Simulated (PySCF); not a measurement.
**C4H9B: geometry relaxation (part 2 of 2)**

Continued. System: C4H9B, SMILES C=C(C)BC. Method: PBE0-D3(BJ)/def2-SVP geometry optimisation, gas phase (PySCF 2.14.0). It belongs to a series of runs on one base structure; here: H on B replaced by isopropenyl.

Geometry of the input (Å):
```
C  -1.6208  1.2204  0.1952
C  -0.6674  0.3352  0.2693
C  -1.0378  -1.1127  0.4499
B  0.8636  0.7754  0.1719
C  1.9860  -0.2921  0.2692
H  -2.6911  0.9854  0.2531
H  -1.4196  2.2912  0.0550
H  -0.6490  -1.6883  -0.3958
H  -2.0945  -1.2450  0.5713
H  -0.5367  -1.5060  1.3611
H  1.0672  1.9107  0.0629
H  2.9693  0.0976  -0.0056
H  1.7651  -1.1757  -0.3094
H  2.0584  -0.6113  1.3242
```

## Trajectory as extended XYZ, continued
```
14
Properties=species:S:1:pos:R:3:forces:R:3 step=10 energy=-4960.89891
C    -1.5769    1.2390    0.3987   -0.0113  -0.0030  -0.0029
C    -0.6450    0.2669    0.3383    0.0096   0.0061   0.0015
C    -0.9860   -1.1622    0.6583    0.0092  -0.0017  -0.0132
B     0.8037    0.6895   -0.0535   -0.0020  -0.0395  -0.0223
C     2.0061   -0.3115   -0.0337    0.0016   0.0222   0.0165
H    -2.6168    1.0398    0.6888   -0.0035   0.0102  -0.0024
H    -1.3215    2.2754    0.1583   -0.0081  -0.0016   0.0039
H    -0.8294   -1.8102   -0.2205    0.0074   0.0009   0.0062
H    -2.0300   -1.2838    0.9837   -0.0131   0.0008   0.0025
H    -0.3325   -1.5611    1.4515   -0.0011   0.0042   0.0031
H     0.9819    1.8593   -0.3282    0.0056   0.0105   0.0209
H     2.9073    0.0358   -0.5576    0.0003  -0.0034  -0.0040
H     1.7466   -1.3262   -0.3757   -0.0143  -0.0077   0.0038
H     2.2788   -0.4246    1.0361    0.0199   0.0020  -0.0135
14
Properties=species:S:1:pos:R:3:forces:R:3 step=11 energy=-4960.90005
C    -1.5737    1.2428    0.3966   -0.0283  -0.0041   0.0041
C    -0.6461    0.2665    0.3413    0.0300   0.0046  -0.0120
C    -0.9933   -1.1627    0.6537    0.0032   0.0043  -0.0024
B     0.8054    0.6837   -0.0464   -0.0141  -0.0482  -0.0392
C     2.0053   -0.3187   -0.0383    0.0155   0.0418   0.0725
H    -2.6175    1.0489    0.6761   -0.0019   0.0029  -0.0011
H    -1.3122    2.2789    0.1612   -0.0008  -0.0025   0.0035
H    -0.8405   -1.8069   -0.2285    0.0063   0.0035   0.0049
H    -2.0373   -1.2807    0.9803   -0.0173  -0.0030  -0.0006
H    -0.3409   -1.5687    1.4442   -0.0016   0.0054   0.0022
H     0.9916    1.8558   -0.3033    0.0109   0.0221   0.0182
H     2.8939    0.0173   -0.5904   -0.0041  -0.0075  -0.0155
H     1.7478   -1.3478   -0.3320   -0.0236  -0.0123  -0.0076
H     2.3038   -0.3825    1.0300    0.0257  -0.0071  -0.0270
14
Properties=species:S:1:pos:R:3:forces:R:3 step=12 energy=-4960.90167
C    -1.5709    1.2481    0.3904   -0.0423   0.0038   0.0123
C    -0.6473    0.2674    0.3488    0.0458  -0.0054  -0.0231
C    -1.0047   -1.1617    0.6498   -0.0051   0.0104   0.0104
B     0.8095    0.6755   -0.0285   -0.0328  -0.0380  -0.0433
C     2.0040   -0.3306   -0.0457    0.0380   0.0553   0.1321
H    -2.6218    1.0598    0.6463    0.0030  -0.0088   0.0029
H    -1.3006    2.2844    0.1661    0.0095  -0.0051  -0.0022
H    -0.8456   -1.8026   -0.2335    0.0032   0.0030   0.0008
H    -2.0522   -1.2757    0.9667   -0.0162  -0.0063  -0.0068
H    -0.3622   -1.5743    1.4451   -0.0031   0.0069   0.0004
H     1.0109    1.8518   -0.2517    0.0149   0.0279   0.0077
H     2.8649   -0.0154   -0.6518   -0.0108  -0.0117  -0.0291
H     1.7449   -1.3764   -0.2665   -0.0290  -0.0143  -0.0232
H     2.3573   -0.3242    1.0090    0.0248  -0.0177  -0.0390
14
Properties=species:S:1:pos:R:3:forces:R:3 step=13 energy=-4960.90320
C    -1.5720    1.2498    0.3822   -0.0383   0.0121   0.0150
C    -0.6475    0.2695    0.3587    0.0455  -0.0221  -0.0289
C    -1.0102   -1.1594    0.6545   -0.0099   0.0129   0.0194
B     0.8136    0.6730   -0.0071   -0.0360   0.0031  -0.0363
C     2.0036   -0.3365   -0.0529    0.0395   0.0233   0.1341
H    -2.6283    1.0615    0.6153    0.0048  -0.0153   0.0043
H    -1.2985    2.2866    0.1643    0.0160  -0.0049  -0.0041
H    -0.8261   -1.8036   -0.2214   -0.0009   0.0025  -0.0025
H    -2.0654   -1.2741    0.9452   -0.0093  -0.0071  -0.0102
H    -0.3878   -1.5670    1.4682   -0.0034   0.0043  -0.0005
H     1.0255    1.8526   -0.2027    0.0102   0.0240   0.0007
H     2.8394   -0.0315   -0.6987   -0.0161  -0.0084  -0.0311
H     1.7353   -1.3855   -0.2454   -0.0164  -0.0088  -0.0246
H     2.4046   -0.3094    0.9842    0.0144  -0.0156  -0.0352
14
Properties=species:S:1:pos:R:3:forces:R:3 step=14 energy=-4960.90521
C    -1.5712    1.2535    0.3762   -0.0140   0.0210   0.0133
C    -0.6481    0.2714    0.3635    0.0190  -0.0346  -0.0228
C    -1.0223   -1.1570    0.6483   -0.0106   0.0084   0.0155
B     0.8189    0.6684    0.0164   -0.0126   0.0453  -0.0113
C     2.0069   -0.3436   -0.0433    0.0104  -0.0246   0.0882
H    -2.6315    1.0660    0.5904    0.0041  -0.0147   0.0045
H    -1.2916    2.2907    0.1681    0.0137  -0.0026  -0.0056
H    -0.8214   -1.7997   -0.2249   -0.0015  -0.0014  -0.0034
H    -2.0843   -1.2688    0.9157    0.0038  -0.0041  -0.0101
H    -0.4187   -1.5682    1.4742   -0.0055   0.0016   0.0013
H     1.0424    1.8500   -0.1606   -0.0001   0.0043  -0.0071
H     2.7932   -0.0703   -0.7624   -0.0150   0.0012  -0.0256
H     1.7263   -1.3997   -0.1721    0.0068   0.0036  -0.0215
H     2.4877   -0.2667    0.9550    0.0015  -0.0033  -0.0153
14
Properties=species:S:1:pos:R:3:forces:R:3 step=15 energy=-4960.90615
C    -1.5698    1.2550    0.3748   -0.0001   0.0157   0.0098
C    -0.6485    0.2710    0.3640    0.0023  -0.0264  -0.0126
C    -1.0300   -1.1568    0.6425   -0.0016   0.0038   0.0040
B     0.8216    0.6671    0.0298    0.0051   0.0380  -0.0041
C     2.0109   -0.3452   -0.0313   -0.0177  -0.0392   0.0267
H    -2.6311    1.0674    0.5836    0.0012  -0.0047   0.0011
H    -1.2862    2.2919    0.1705    0.0052  -0.0009  -0.0016
H    -0.8188   -1.7992   -0.2284    0.0011  -0.0017  -0.0006
H    -2.0961   -1.2662    0.8941    0.0038  -0.0010  -0.0056
H    -0.4394   -1.5701    1.4766   -0.0031  -0.0004   0.0029
H     1.0473    1.8488   -0.1469   -0.0030  -0.0039  -0.0030
H     2.7611   -0.0910   -0.7956   -0.0065   0.0080  -0.0113
H     1.7252   -1.4036   -0.1273    0.0140   0.0049  -0.0065
H     2.5401   -0.2431    0.9382   -0.0006   0.0078   0.0008
14
Properties=species:S:1:pos:R:3:forces:R:3 step=16 energy=-4960.90649
C    -1.5639    1.2606    0.3766    0.0083   0.0047   0.0070
C    -0.6504    0.2691    0.3604   -0.0104  -0.0064  -0.0063
C    -1.0454   -1.1576    0.6249    0.0037  -0.0014  -0.0085
B     0.8243    0.6594    0.0415    0.0069   0.0031   0.0031
C     2.0150   -0.3525   -0.0106   -0.0083   0.0025   0.0327
H    -2.6270    1.0790    0.5814   -0.0007   0.0036   0.0008
H    -1.2702    2.2964    0.1815   -0.0034   0.0005  -0.0004
H    -0.8403   -1.7927   -0.2530    0.0064  -0.0022   0.0033
H    -2.1128   -1.2593    0.8735    0.0007   0.0006  -0.0020
H    -0.4598   -1.5856    1.4550   -0.0022   0.0003   0.0041
H     1.0571    1.8400   -0.1348   -0.0033  -0.0080  -0.0102
H     2.7082   -0.1434   -0.8410   -0.0027   0.0054  -0.0098
H     1.7411   -1.4176   -0.0175   -0.0006   0.0018  -0.0105
H     2.6105   -0.1699    0.9065    0.0056  -0.0046  -0.0031
14
Properties=species:S:1:pos:R:3:forces:R:3 step=17 energy=-4960.90674
C    -1.5641    1.2604    0.3763    0.0053  -0.0036   0.0058
C    -0.6510    0.2684    0.3620   -0.0058   0.0063  -0.0011
C    -1.0458   -1.1584    0.6250    0.0018  -0.0026  -0.0090
B     0.8244    0.6605    0.0493    0.0087  -0.0073  -0.0005
C     2.0158   -0.3510   -0.0066   -0.0135  -0.0040  -0.0089
H    -2.6280    1.0793    0.5772   -0.0007   0.0038   0.0008
H    -1.2689    2.2961    0.1833   -0.0045   0.0006  -0.0005
H    -0.8241   -1.7965   -0.2467    0.0046  -0.0012   0.0031
H    -2.1167   -1.2626    0.8564   -0.0025  -0.0001  -0.0002
H    -0.4728   -1.5812    1.4665   -0.0005   0.0010   0.0024
H     1.0555    1.8406   -0.1300    0.0001  -0.0006  -0.0005
H     2.6911   -0.1437   -0.8529    0.0028   0.0047   0.0030
H     1.7399   -1.4157   -0.0123    0.0017  -0.0007   0.0047
H     2.6308   -0.1701    0.8969    0.0025   0.0037   0.0010
```

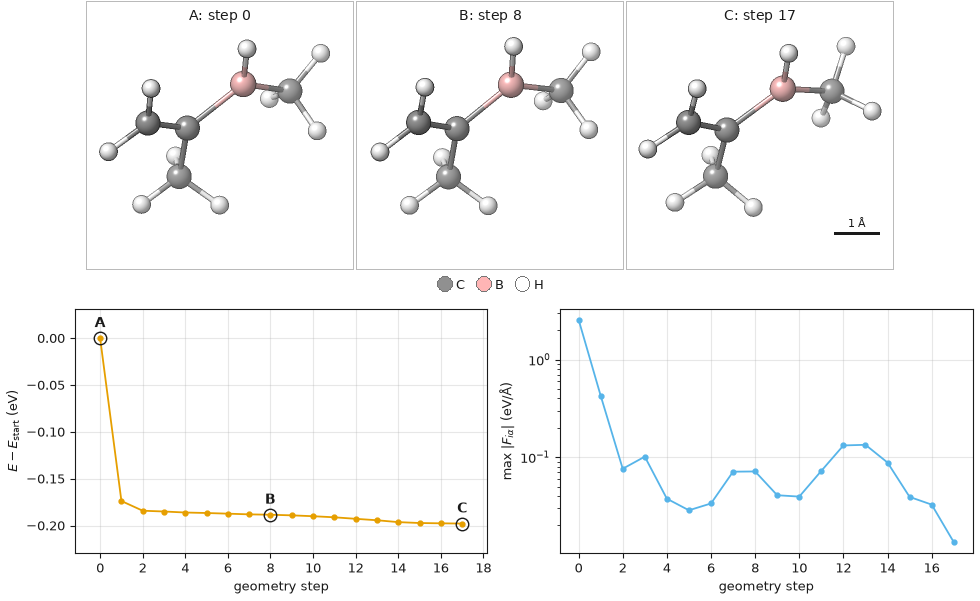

Fig. 1: Frames of the relaxation (ball-and-stick view, seen at a tilt) above the curves, on which the letters mark them (steps are counted from 0).

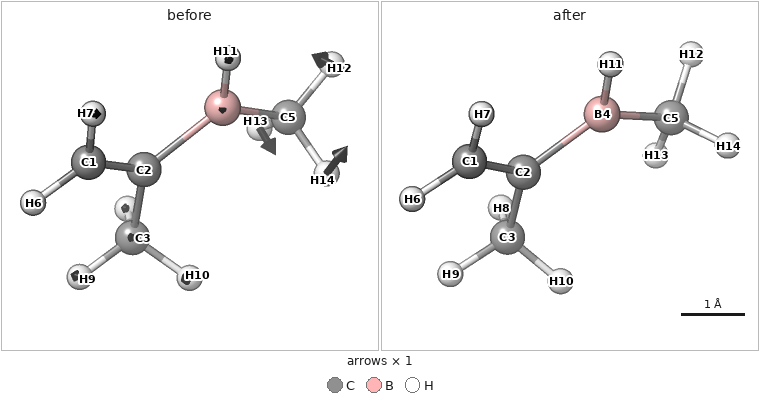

Fig. 2: Before (left) and after (right) the relaxation, at one scale (ball-and-stick view, seen at a tilt). The black arrows give the displacements, at true length. The energy falls by 0.198 eV in 17 geometry steps. Largest force component: 2.6 eV/Å at the start, 0.013 eV/Å at the end. The largest move after the best rigid fit is that of H14, 0.62 Å. Largest moves by element: H 0.62 Å, B 0.10 Å, C 0.10 Å. Distances before and after: B4–H11 1.159 → 1.216 Å, C1–C2 1.303 → 1.348 Å, C2–B4 1.596 → 1.558 Å, C3–H9 1.072 → 1.101 Å. Among the angles that change: C5–B4–H11 123.6° → 118.5°, C2–B4–C5 120.0° → 124.5°, H8–C3–H9 111.9° → 107.9°. (Atoms are counted from 1 in the order of the input.)

## Summary

| quantity | value |
| --- | --- |
| outcome | converged |
| total energy | −182.309962 hartree |
| dipole moment | 0.68 D |
| point group | C1 |
| hardware | 1 CPU thread, shared host |
| wall time | 74 s |
| peak memory | 0.48 GiB |

Hardware used: one thread of Arm Neoverse V2. The machine was shared with other jobs.
